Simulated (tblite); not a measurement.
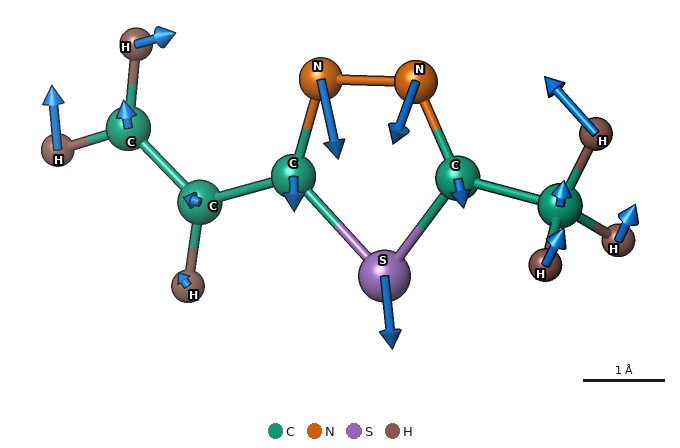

A relaxation of C5H6N2S. The starting structure is drawn; blue arrows show the displacements, magnified 10 times. The two geometries are superimposed by the best rigid fit.

A ball-and-stick model, seen at a tilt.

The calculation used tblite, GFN2-xTB geometry optimisation, gas phase. 

Q: Describe the change and its energy.

A: After 34 geometry steps the energy has fallen by 4.43 kcal/mol. The largest move after the best rigid fit is that of an N atom, 0.10 Å. By element the largest moves are N 0.10 Å, H 0.10 Å, S 0.09 Å, C 0.05 Å. Some distances before and after: N–N 1.376 → 1.319 Å, C–S 1.711 → 1.757 Å, C–N 1.335 → 1.290 Å, C–S 1.729 → 1.765 Å. Bond angles that change, for instance: C–C–H 118.3° → 115.6°, C–N–N 111.9° → 114.5°, C–S–C 87.6° → 85.5°. The run took 0.21 s on 1 thread of Arm Neoverse V1 (shared host).
